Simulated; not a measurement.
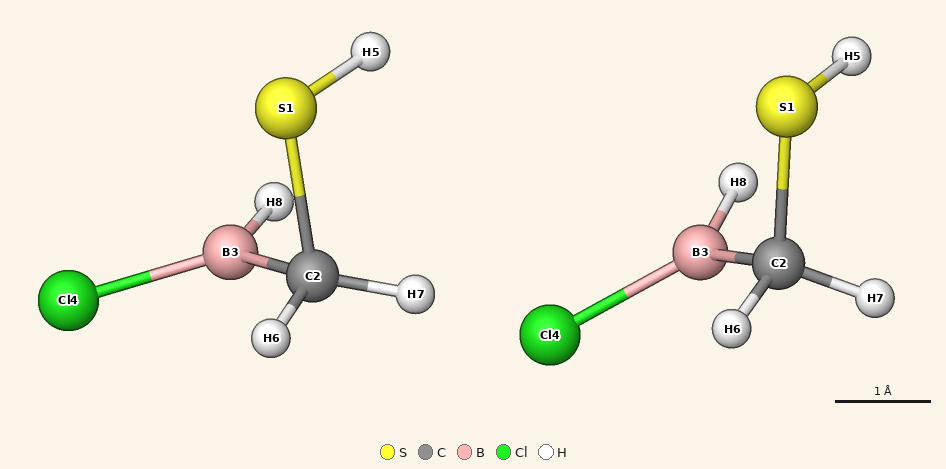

Two geometries of CH4BClS, drawn at one scale. One is the start of a relaxation, the other its converged end. Style: ball-and-stick. Shown from a free direction.

Computed with an electronic-structure code, RKS BLYP-D4/def2-SVP. Set-up: no spin polarisation; force threshold 0.015 eV/Å; at most 40 steps.

Question: Which of the two is the end point?

Answer: The left one is the relaxed one. The run was meant to prepare an end point of a later path (torsion) calculation, from a guessed geometry; whether the relaxed structure still is that end point isn't judged here. The energy falls by 33.1 kJ/mol in 9 geometry steps. Largest force component: 1.8 eV/Å at the start, 0.0042 eV/Å at the end. The largest move after the best rigid fit is that of Cl4, 0.42 Å. Largest moves by element: Cl 0.42 Å, S 0.35 Å, H 0.24 Å, C 0.17 Å, B 0.05 Å. Near-neighbour distances that change, for instance: S1–H5 1.470 → 1.364 Å, S1–C2 1.804 → 1.888 Å, B3–Cl4 1.829 → 1.779 Å, B3–H8 1.252 → 1.210 Å. Among the angles between lasting bonds that change: S1–C2–B3 107.5° → 92.0°, B3–C2–H7 108.3° → 119.4°, B3–C2–H6 110.1° → 116.5°.

Run time: the BLYP-D4/def2-SVP relaxation behind this (8 atoms in its input) needed 25 s (wall time) on one thread (processor not recorded). Launch command: `dft run input.yaml --threads 1 --pin off --max-ram 2048MiB --backend cpu --events-out ev --progress --plain --runs-dir out`. The program was a development build.
